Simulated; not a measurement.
# SnSe (CsCl type): energy and pressure against volume

The task, for SnSe (CsCl type): map energy and pressure against volume.

Computed with an electronic-structure code (DFT PBEsol, scalar-relativistic, plane waves, PAW, unless a step's input says otherwise).

### Step 1. Starting point

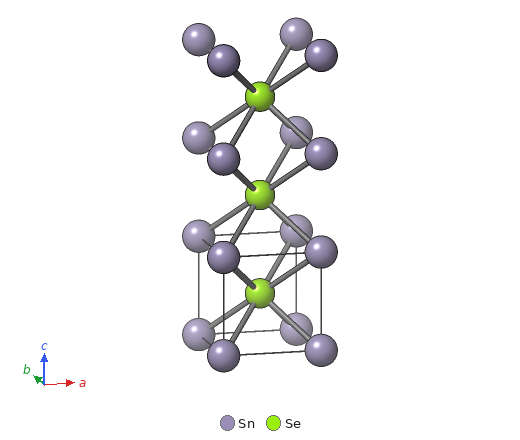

The starting structure, seen slightly off an axis (tin purple, selenium green). 1×1×3 cells are drawn. Atoms on the faces are drawn again on the opposite ones.

As a file:

```xyz
2
Lattice="3.5169 0.0000 0.0000 0.0000 3.5169 0.0000 0.0000 0.0000 3.5169" Properties=species:S:1:pos:R:3 pbc="T T T"
Sn    0.0000    0.0000    0.0000
Se    1.7584    1.7584    1.7584
```

### Step 2. Volume × 1.35

Input file input.yaml:

```yaml
crystal:
  lattice:
    - [3.5168869895, 0.0, 0.0]
    - [0.0, 3.5168869895, 0.0]
    - [0.0, 0.0, 3.5168869895]
  atoms:
    - { symbol: Sn, position: [0.0, 0.0, 0.0] }
    - { symbol: Se, position: [0.5, 0.5, 0.5] }
scf:
  occupations: { method: gaussian, width: 0.1 }
output:
  forces: true
  stress: true
  eigenvalues: true
  write_density: true
  write_potential: true
  elf: true
  volumetric_format: npy
hamiltonian:
  xc: pbesol
basis:
  ecutwfc: 500
kpoints:
  mp_grid: { grid: [20, 20, 20] }
```

Command:

```console
dft run input.yaml --threads 1 --pin off --max-ram 2867MiB --backend cpu --events-out ev --progress --plain --runs-dir out
```

Output (excerpt; [...] marks lines left out):

```text
[...]
Pseudopotentials: kind: paw
Pseudopotential: Sn, paw, valence charge 14, recommended cutoff 420 eV (normal), Sn.paw
Pseudopotential: Se, paw, valence charge 16, recommended cutoff 420 eV (normal), Se.paw
Functional definition: PBEsol
[...]
Crystal: 2 atoms, lattice volume = 43.499 Å³
Basis set: ecut = 500 eV, 1141 PW (Γ), exchange–correlation on 54×54×54 points (8 copies of the dense FFT grid, shifted against one another)
Bands: 19, of which v1, the nominal top of the filled ones, is band 15 counted from 1 (14 counted from 0)
Symmetry: 48 space group operations
Space group: Pm-3m (ITA 221), of the structure as read, at distance tolerance 3.5e-5 Å
k-points: 286 of 8000
[...]
SCF iter   1: F=—  HF=-11374.402029 eV  |F-HF|=—  |Δ(HF+E_count)|=         —  Δρ=4.79e-3  dr2=1.65e-2  ethr=1.77e-3  ⟨swp⟩=5.3  Hψ=25856  notcnv=0
[...]
SCF iter   7: F=-11374.395668 eV  HF=-11374.395668 eV  |F-HF|=1.67e-8  |Δ(HF+E_count)|=   1.72e-8  Δρ=6.77e-6  dr2=1.12e-8  ethr=3.33e-10  ⟨swp⟩=8.9  Hψ=38045  notcnv=0
[...]
SCF converged after 7 iterations
Free energy (F): -11374.395668 eV
[...]
E sigma→0 (E₀):  -11374.392748 eV
Entropy (-TS):   -0.005840 eV (-2.920 meV/atom)
Fermi energy:    12.190313 eV
[...]
--- Forces (eV/Å), atoms counted from 1 ---
  atom   1  Sn    -0.00000000    -0.00000000     0.00000000
  atom   2  Se    -0.00000000    -0.00000000    -0.00000000
[...]
--- Stress (GPa, compression-positive) ---
        4.697399       0.000000       0.000000
        0.000000       4.697399       0.000000
        0.000000       0.000000       4.697399
  P = ⅓ Tr σ = 4.6974 GPa (46.974 kbar)
--- Band table (eV; the first three rows and the last of 286) ---
  k-point 0: bands = ["-35.5433", "-35.5433", "-35.5425", "-35.5425", "-35.5425", "-9.3990", "-9.3990", "-9.2851", "-9.2851", "-9.2851", "-2.6315", "6.6825", "9.8237", "9.8237", "9.8237", "16.1439", "16.1439", "19.1250", "19.1250"]
[...]
```

It took 14 s on 1 thread of Intel Xeon at 2.30GHz, shared host; peak memory 0.57 GiB.

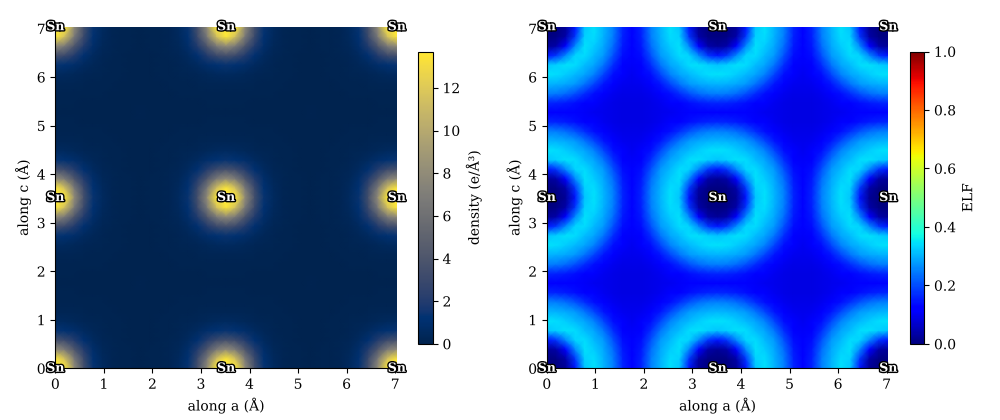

Density (left) and ELF (right) in the ac plane at y = 0.000 (fractional), which holds Sn. Only atoms in the plane are labelled; the density scale stops at 13.70 e/Å³. Both are smooth PAW fields of the valence electrons: close to the nuclei they are not physical.

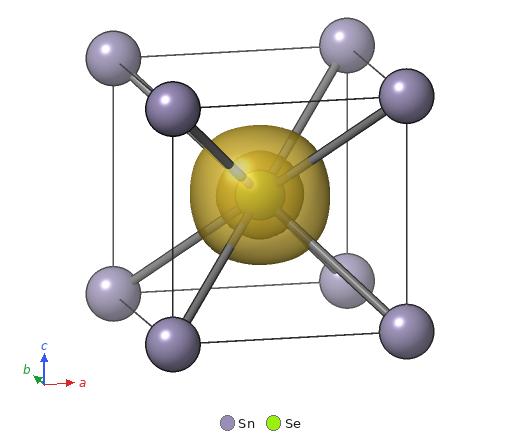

Surface of ELF = 0.73, a little under the main maxima, drawn in one cell.

The highest ELF values outside the cores: 0.79 in the shell around Se, 0.8 Å from Se.

### Step 3. Volume × 1.25

Input file input.yaml:

```yaml
crystal:
  lattice:
    - [3.4278133136, 0.0, 0.0]
    - [0.0, 3.4278133136, 0.0]
    - [0.0, 0.0, 3.4278133136]
  atoms:
    - { symbol: Sn, position: [0.0, 0.0, 0.0] }
    - { symbol: Se, position: [0.5, 0.5, 0.5] }
scf:
  occupations: { method: gaussian, width: 0.1 }
output:
  forces: true
  stress: true
  eigenvalues: true
hamiltonian:
  xc: pbesol
basis:
  ecutwfc: 500
kpoints:
  mp_grid: { grid: [20, 20, 20] }
```

Command:

```console
dft run input.yaml --threads 1 --pin off --max-ram 2867MiB --backend cpu --events-out ev --progress --plain --runs-dir out
```

Output (excerpt; [...] marks lines left out):

```text
[...]
SCF converged after 7 iterations
Free energy (F): -11374.234583 eV
[...]
E sigma→0 (E₀):  -11374.232503 eV
Entropy (-TS):   -0.004161 eV (-2.080 meV/atom)
Fermi energy:    13.667786 eV
[...]
--- Forces (eV/Å), atoms counted from 1 ---
  atom   1  Sn    -0.00000000     0.00000000     0.00000000
  atom   2  Se     0.00000000     0.00000000     0.00000000
[...]
--- Stress (GPa, compression-positive) ---
       11.884982       0.000000      -0.000000
        0.000000      11.884982       0.000000
       -0.000000       0.000000      11.884982
  P = ⅓ Tr σ = 11.8850 GPa (118.850 kbar)
--- Band table (eV; the first three rows and the last of 286) ---
  k-point 0: bands = ["-34.3301", "-34.3301", "-34.3287", "-34.3287", "-34.3287", "-8.0609", "-8.0609", "-7.9155", "-7.9155", "-7.9155", "-1.9112", "8.3360", "10.9650", "10.9650", "10.9650", "17.3505", "17.3505", "21.1604", "21.1604"]
[...]
```

Wall time 9.5 s (1 thread of Intel Xeon at 2.30GHz, shared host); peak memory 0.55 GiB.

### Step 4. Volume × 1.17

Changes to input.yaml since step 3:

```diff
@@ -2,5 +2,5 @@
   lattice:
-    - [3.4278133136, 0.0, 0.0]
-    - [0.0, 3.4278133136, 0.0]
-    - [0.0, 0.0, 3.4278133136]
+    - [3.3530686421, 0.0, 0.0]
+    - [0.0, 3.3530686421, 0.0]
+    - [0.0, 0.0, 3.3530686421]
   atoms:
```

Command:

```console
dft run input.yaml --threads 1 --pin off --max-ram 2867MiB --backend cpu --events-out ev --progress --plain --runs-dir out
```

Output (excerpt; [...] marks lines left out):

```text
[...]
[... 4 set-up lines as earlier in the session ...]
[...]
Crystal: 2 atoms, lattice volume = 37.699 Å³
Basis set: ecut = 500 eV, 949 PW (Γ), exchange–correlation on 50×50×50 points (8 copies of the dense FFT grid, shifted against one another)
Bands: 19, of which v1, the nominal top of the filled ones, is band 15 counted from 1 (14 counted from 0)
[... 1 set-up line as earlier in the session ...]
Space group: Pm-3m (ITA 221), of the structure as read, at distance tolerance 3.4e-5 Å
k-points: 286 of 8000
[...]
SCF iter   1: F=—  HF=-11373.982502 eV  |F-HF|=—  |Δ(HF+E_count)|=         —  Δρ=3.49e-3  dr2=5.23e-3  ethr=1.77e-3  ⟨swp⟩=5.2  Hψ=25602  notcnv=0
[...]
SCF iter   6: F=-11373.979170 eV  HF=-11373.979170 eV  |F-HF|=8.29e-9  |Δ(HF+E_count)|=   2.34e-7  Δρ=4.75e-6  dr2=3.52e-9  ethr=3.33e-10  ⟨swp⟩=5.2  Hψ=25782  notcnv=0
[...]
SCF converged after 6 iterations
Free energy (F): -11373.979170 eV
[...]
E sigma→0 (E₀):  -11373.976923 eV
Entropy (-TS):   -0.004494 eV (-2.247 meV/atom)
Fermi energy:    15.019270 eV
[...]
--- Forces (eV/Å), atoms counted from 1 ---
  atom   1  Sn    -0.00000000     0.00000000     0.00000000
  atom   2  Se     0.00000000     0.00000000     0.00000000
[...]
--- Stress (GPa, compression-positive) ---
       20.259146      -0.000000       0.000000
        0.000000      20.259146       0.000000
        0.000000       0.000000      20.259146
  P = ⅓ Tr σ = 20.2591 GPa (202.591 kbar)
--- Band table (eV; the first three rows and the last of 286) ---
  k-point 0: bands = ["-33.2044", "-33.2044", "-33.2023", "-33.2023", "-33.2023", "-6.8570", "-6.8570", "-6.6775", "-6.6775", "-6.6775", "-1.2583", "9.8771", "12.0191", "12.0191", "12.0191", "18.4617", "18.4617", "23.0366", "23.0366"]
[...]
```

Run time: 11 s. Hardware: 1 thread of Intel Xeon at 2.30GHz, shared host; peak memory 0.54 GiB.

### Step 5. Volume × 1.1

Changes to input.yaml since step 4:

```diff
@@ -2,5 +2,5 @@
   lattice:
-    - [3.3530686421, 0.0, 0.0]
-    - [0.0, 3.3530686421, 0.0]
-    - [0.0, 0.0, 3.3530686421]
+    - [3.2848185554, 0.0, 0.0]
+    - [0.0, 3.2848185554, 0.0]
+    - [0.0, 0.0, 3.2848185554]
   atoms:
@@ -14,2 +14,6 @@
   eigenvalues: true
+  write_density: true
+  write_potential: true
+  elf: true
+  volumetric_format: npy
 hamiltonian:
```

Command:

```console
dft run input.yaml --threads 1 --pin off --max-ram 2867MiB --backend cpu --events-out ev --progress --plain --runs-dir out
```

Output (excerpt; [...] marks lines left out):

```text
[...]
SCF converged after 6 iterations
Free energy (F): -11373.628443 eV
[...]
E sigma→0 (E₀):  -11373.626454 eV
Entropy (-TS):   -0.003977 eV (-1.988 meV/atom)
Fermi energy:    16.319619 eV
[...]
--- Forces (eV/Å), atoms counted from 1 ---
  atom   1  Sn    -0.00000000     0.00000000     0.00000000
  atom   2  Se    -0.00000000     0.00000000    -0.00000000
[...]
--- Stress (GPa, compression-positive) ---
       30.053035      -0.000000       0.000000
        0.000000      30.053035       0.000000
        0.000000       0.000000      30.053035
  P = ⅓ Tr σ = 30.0530 GPa (300.530 kbar)
--- Band table (eV; the first three rows and the last of 286) ---
  k-point 0: bands = ["-32.0970", "-32.0970", "-32.0941", "-32.0941", "-32.0941", "-5.6861", "-5.6861", "-5.4679", "-5.4679", "-5.4679", "-0.6234", "11.4197", "13.0625", "13.0625", "13.0625", "19.5641", "19.5641", "24.8978", "24.8978"]
[...]
```

Run time: 10 s. Hardware: 1 thread of Intel Xeon at 2.30GHz, shared host; peak memory 0.53 GiB.

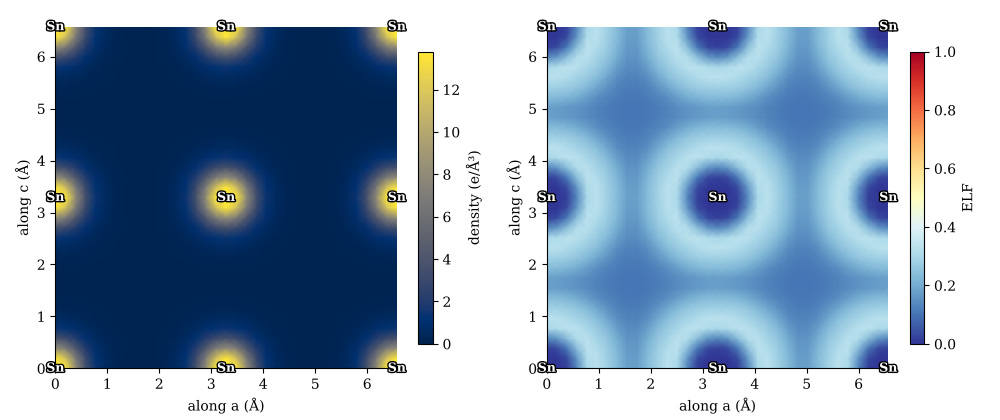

Density (left) and ELF (right) in the ac plane at y = 0.000 (fractional), which holds Sn. Only atoms in the plane are labelled; the density scale stops at 13.80 e/Å³. Both are smooth PAW fields of the valence electrons: close to the nuclei they are not physical.

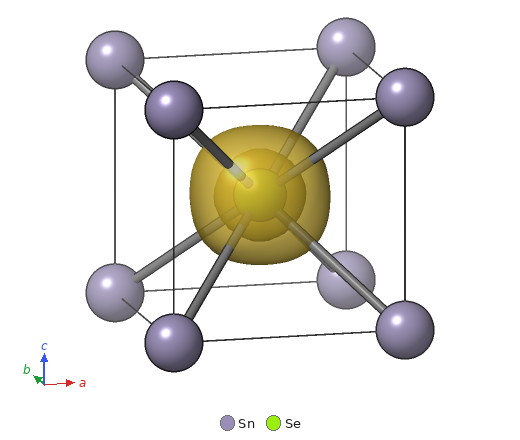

Surface of ELF = 0.72, a little under the main maxima, drawn in one cell.

Maxima of ELF outside the ion cores: 0.78 in the shell around Se, 0.8 Å from Se.

### Step 6. Volume × 1.05

Input file input.yaml:

```yaml
crystal:
  lattice:
    - [3.234274847, 0.0, 0.0]
    - [0.0, 3.234274847, 0.0]
    - [0.0, 0.0, 3.234274847]
  atoms:
    - { symbol: Sn, position: [0.0, 0.0, 0.0] }
    - { symbol: Se, position: [0.5, 0.5, 0.5] }
scf:
  occupations: { method: gaussian, width: 0.1 }
output:
  forces: true
  stress: true
  eigenvalues: true
hamiltonian:
  xc: pbesol
basis:
  ecutwfc: 500
kpoints:
  mp_grid: { grid: [20, 20, 20] }
```

Command:

```console
dft run input.yaml --threads 1 --pin off --max-ram 2867MiB --backend cpu --events-out ev --progress --plain --runs-dir out
```

Output (excerpt; [...] marks lines left out):

```text
[...]
[... 4 set-up lines as earlier in the session ...]
[...]
Crystal: 2 atoms, lattice volume = 33.832 Å³
Basis set: ecut = 500 eV, 847 PW (Γ), exchange–correlation on 48×48×48 points (8 copies of the dense FFT grid, shifted against one another)
Bands: 19, of which v1, the nominal top of the filled ones, is band 15 counted from 1 (14 counted from 0)
[... 1 set-up line as earlier in the session ...]
Space group: Pm-3m (ITA 221), of the structure as read, at distance tolerance 3.2e-5 Å
k-points: 286 of 8000
[...]
SCF iter   1: F=—  HF=-11373.284734 eV  |F-HF|=—  |Δ(HF+E_count)|=         —  Δρ=2.76e-3  dr2=2.20e-3  ethr=1.77e-3  ⟨swp⟩=5.2  Hψ=25722  notcnv=0
[...]
SCF iter   6: F=-11373.282334 eV  HF=-11373.282334 eV  |F-HF|=1.04e-9  |Δ(HF+E_count)|=   3.11e-7  Δρ=3.88e-6  dr2=4.70e-9  ethr=3.33e-10  ⟨swp⟩=3.4  Hψ=21614  notcnv=0
[...]
SCF converged after 6 iterations
Free energy (F): -11373.282334 eV
[...]
E sigma→0 (E₀):  -11373.280799 eV
Entropy (-TS):   -0.003070 eV (-1.535 meV/atom)
Fermi energy:    17.345595 eV
[...]
--- Forces (eV/Å), atoms counted from 1 ---
  atom   1  Sn    -0.00000000     0.00000000     0.00000000
  atom   2  Se     0.00000000     0.00000000     0.00000000
[...]
--- Stress (GPa, compression-positive) ---
       39.136461      -0.000000       0.000000
        0.000000      39.136461      -0.000000
        0.000000      -0.000000      39.136461
  P = ⅓ Tr σ = 39.1365 GPa (391.365 kbar)
--- Band table (eV; the first three rows and the last of 286) ---
  k-point 0: bands = ["-31.2128", "-31.2128", "-31.2090", "-31.2090", "-31.2090", "-4.7731", "-4.7731", "-4.5204", "-4.5204", "-4.5204", "-0.1232", "12.6551", "13.8930", "13.8930", "13.8930", "20.4409", "20.4409", "26.3773", "26.3773"]
[...]
```

Wall time 6.9 s (1 thread of Intel Xeon at 2.30GHz, shared host); peak memory 0.53 GiB.

### Step 7. Volume × 1.0

Changes to input.yaml since step 6:

```diff
@@ -2,5 +2,5 @@
   lattice:
-    - [3.234274847, 0.0, 0.0]
-    - [0.0, 3.234274847, 0.0]
-    - [0.0, 0.0, 3.234274847]
+    - [3.1821, 0.0, 0.0]
+    - [0.0, 3.1821, 0.0]
+    - [0.0, 0.0, 3.1821]
   atoms:
```

Command:

```console
dft run input.yaml --threads 1 --pin off --max-ram 2867MiB --backend cpu --events-out ev --progress --plain --runs-dir out
```

Output (excerpt; [...] marks lines left out):

```text
[...]
[... 4 set-up lines as earlier in the session ...]
[...]
Crystal: 2 atoms, lattice volume = 32.221 Å³
Basis set: ecut = 500 eV, 799 PW (Γ), exchange–correlation on 48×48×48 points (8 copies of the dense FFT grid, shifted against one another)
Bands: 19, of which v1, the nominal top of the filled ones, is band 15 counted from 1 (14 counted from 0)
[... 2 set-up lines as earlier in the session ...]
k-points: 286 of 8000
[...]
SCF iter   1: F=—  HF=-11372.835235 eV  |F-HF|=—  |Δ(HF+E_count)|=         —  Δρ=2.71e-3  dr2=1.48e-3  ethr=1.77e-3  ⟨swp⟩=5.2  Hψ=25728  notcnv=0
[...]
SCF iter   6: F=-11372.832961 eV  HF=-11372.832961 eV  |F-HF|=1.07e-8  |Δ(HF+E_count)|=   2.52e-7  Δρ=9.89e-6  dr2=1.87e-8  ethr=3.33e-10  ⟨swp⟩=6.0  Hψ=25652  notcnv=0
[...]
SCF converged after 6 iterations
Free energy (F): -11372.832961 eV
[...]
E sigma→0 (E₀):  -11372.831963 eV
Entropy (-TS):   -0.001997 eV (-0.999 meV/atom)
Fermi energy:    18.465202 eV
[...]
--- Forces (eV/Å), atoms counted from 1 ---
  atom   1  Sn    -0.00000000    -0.00000000     0.00000000
  atom   2  Se     0.00000000     0.00000000     0.00000000
[...]
--- Stress (GPa, compression-positive) ---
       50.725710       0.000000       0.000000
        0.000000      50.725710       0.000000
        0.000000       0.000000      50.725710
  P = ⅓ Tr σ = 50.7257 GPa (507.257 kbar)
--- Band table (eV; the first three rows and the last of 286) ---
  k-point 0: bands = ["-30.2306", "-30.2306", "-30.2258", "-30.2258", "-30.2258", "-3.7893", "-3.7893", "-3.4947", "-3.4947", "-3.4947", "0.4242", "14.0219", "14.8077", "14.8077", "14.8077", "21.4052", "21.4052", "28.0031", "28.0031"]
[...]
```

Run time: 8.7 s. Hardware: 1 thread of Intel Xeon at 2.30GHz, shared host; peak memory 0.51 GiB.

### Step 8. Volume × 0.96

Changes to input.yaml since step 7:

```diff
@@ -2,5 +2,5 @@
   lattice:
-    - [3.1821, 0.0, 0.0]
-    - [0.0, 3.1821, 0.0]
-    - [0.0, 0.0, 3.1821]
+    - [3.1390933767, 0.0, 0.0]
+    - [0.0, 3.1390933767, 0.0]
+    - [0.0, 0.0, 3.1390933767]
   atoms:
@@ -14,2 +14,6 @@
   eigenvalues: true
+  write_density: true
+  write_potential: true
+  elf: true
+  volumetric_format: npy
 hamiltonian:
```

Command:

```console
dft run input.yaml --threads 1 --pin off --max-ram 2867MiB --backend cpu --events-out ev --progress --plain --runs-dir out
```

Output (excerpt; [...] marks lines left out):

```text
[...]
SCF converged after 6 iterations
Free energy (F): -11372.379877 eV
[...]
E sigma→0 (E₀):  -11372.378850 eV
Entropy (-TS):   -0.002054 eV (-1.027 meV/atom)
Fermi energy:    19.445121 eV
[...]
--- Forces (eV/Å), atoms counted from 1 ---
  atom   1  Sn    -0.00000000     0.00000000     0.00000000
  atom   2  Se     0.00000000     0.00000000    -0.00000000
[...]
--- Stress (GPa, compression-positive) ---
       62.279854       0.000000       0.000000
        0.000000      62.279854       0.000000
        0.000000       0.000000      62.279854
  P = ⅓ Tr σ = 62.2799 GPa (622.799 kbar)
--- Band table (eV; the first three rows and the last of 286) ---
  k-point 0: bands = ["-29.3681", "-29.3681", "-29.3624", "-29.3624", "-29.3624", "-2.9442", "-2.9442", "-2.6096", "-2.6096", "-2.6096", "0.8997", "15.2235", "15.6076", "15.6076", "15.6076", "22.2489", "22.2489", "29.4239", "29.4239"]
[...]
```

Run time: 12 s. Hardware: 1 thread of Intel Xeon at 2.30GHz, shared host; peak memory 0.52 GiB.

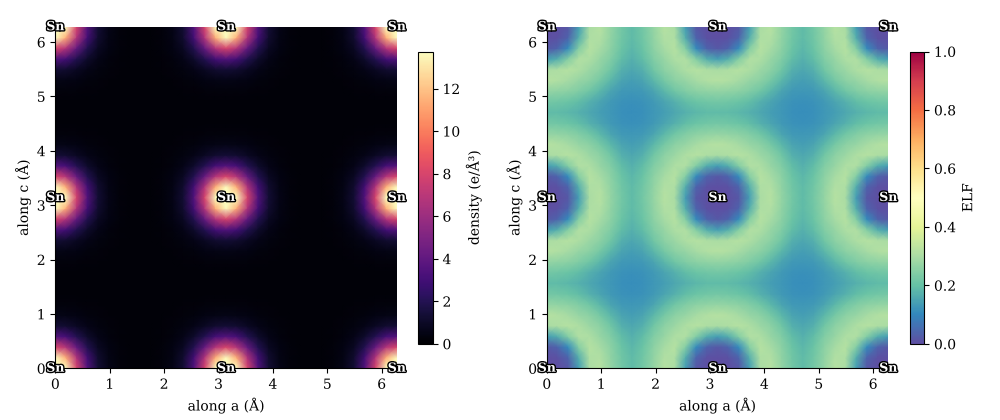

Density (left) and ELF (right) in the ac plane at y = 0.000 (fractional), which holds Sn. Only atoms in the plane are labelled; the density scale stops at 13.75 e/Å³. Both are smooth PAW fields of the valence electrons: close to the nuclei they are not physical.

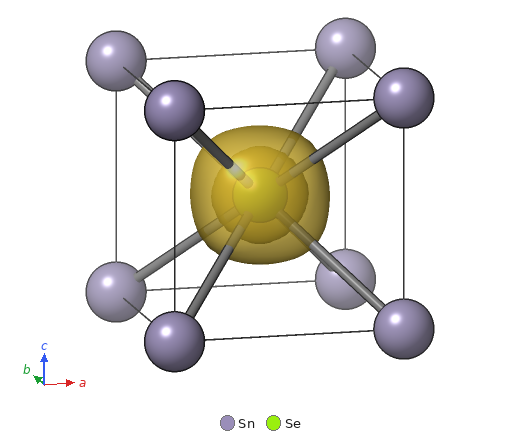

Surface of ELF = 0.72, a little under the main maxima, drawn in one cell.

Maxima of ELF outside the ion cores: 0.78 in the shell around Se, 0.8 Å from Se.

### Step 9. Equation of state

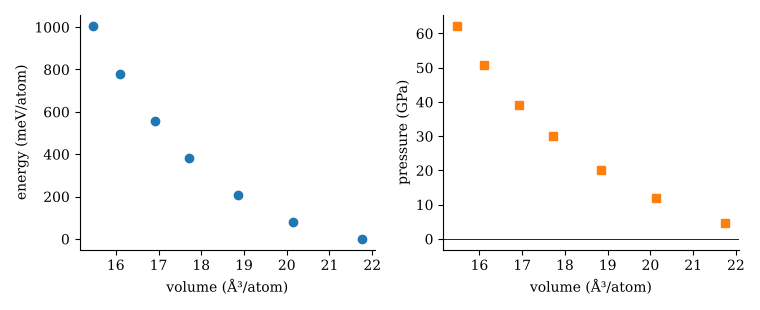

Energy and pressure against volume.

### Step 10. Results

| step | volume (Å³/atom) | pressure (GPa) | energy above the lowest (meV/atom) | gap on the mesh (eV) | time |
| --- | --- | --- | --- | --- | --- |
| 2 | 21.75 | 4.7 | 0.0 | 0.00 | 14 s |
| 3 | 20.14 | 11.9 | 80.1 | 0.00 | 9.5 s |
| 4 | 18.85 | 20.3 | 207.9 | 0.00 | 11 s |
| 5 | 17.72 | 30.1 | 383.1 | 0.00 | 10 s |
| 6 | 16.92 | 39.1 | 556.0 | 0.00 | 6.9 s |
| 7 | 16.11 | 50.7 | 780.4 | 0.00 | 8.7 s |
| 8 | 15.47 | 62.3 | 1006.9 | 0.00 | 12 s |

The minimum isn't bracketed, so no modulus is quoted.
